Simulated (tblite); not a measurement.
```xyz
23
charge 0, multiplicity 1
C    -2.3297   -2.0010   -0.4479
O    -1.1278   -1.4226   -0.0268
Si   -0.9043    0.0354    0.6330
O    -1.6547    1.0902   -0.3588
C    -1.6627    2.4854   -0.3034
C     0.9762    0.2574    0.6786
C     1.8664   -0.9799    0.9082
C     2.7670   -0.5339   -0.2502
C     1.7038    0.4900   -0.6641
H    -2.9290   -2.2998    0.4154
H    -2.9069   -1.3004   -1.0524
H    -2.0868   -2.8831   -1.0417
H    -1.4985    0.1333    1.9734
H    -2.1495    2.8332    0.6107
H    -2.2172    2.8513   -1.1685
H    -0.6456    2.8823   -0.3313
H     1.2403    1.0439    1.3885
H     1.3396   -1.9067    0.6975
H     2.3384   -1.0540    1.8864
H     3.0121   -1.2962   -0.9876
H     3.6890   -0.0652    0.0910
H     2.0574    1.5045   -0.8466
H     1.1176    0.1627   -1.5206
```

Describe the molecule in this file.

The molecule is C6H14O2Si. SMILES: `CO[SiH](OC)C1CCC1`. Independent rings (smallest set): 1 of 4 members. Among its groups: Si–H bond, Si–O bond. This geometry has C1 symmetry. Coordination, clear cases only: 2 C tetrahedral; 2 O bent; 1 Si tetrahedral.

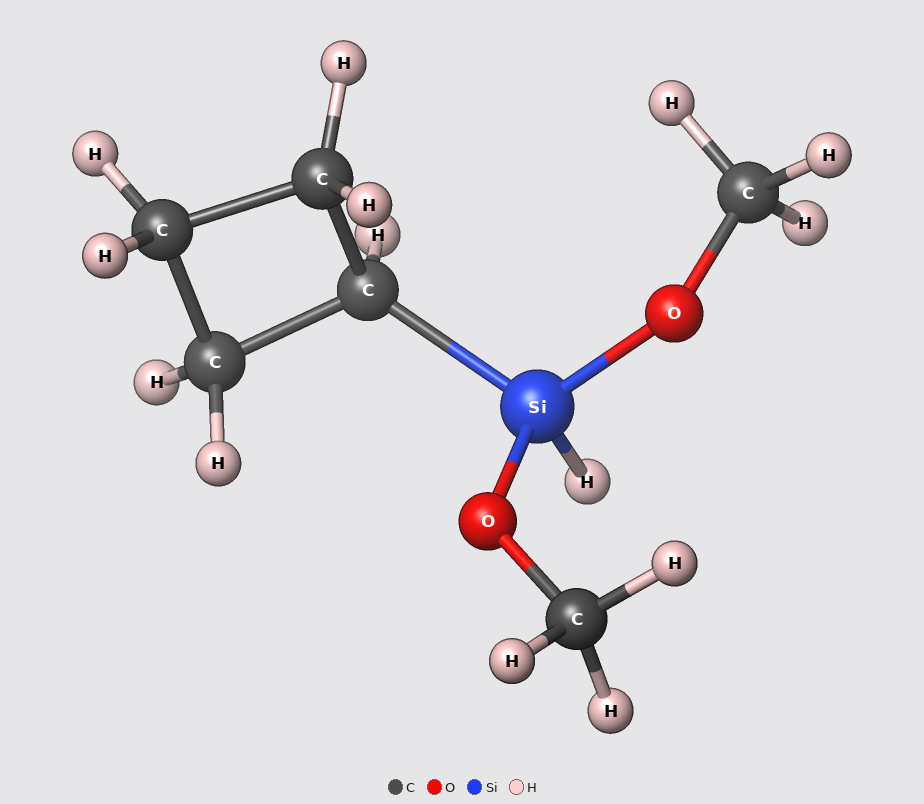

Figure made from data computed with tblite.

Timing: the GFN2-xTB harmonic vibrations run behind this (23 atoms in its input) took 1.3 s (wall time) on one thread of Arm Neoverse V1, with a peak memory of 0.17 GiB. The host was shared with other jobs, which can slow a run.
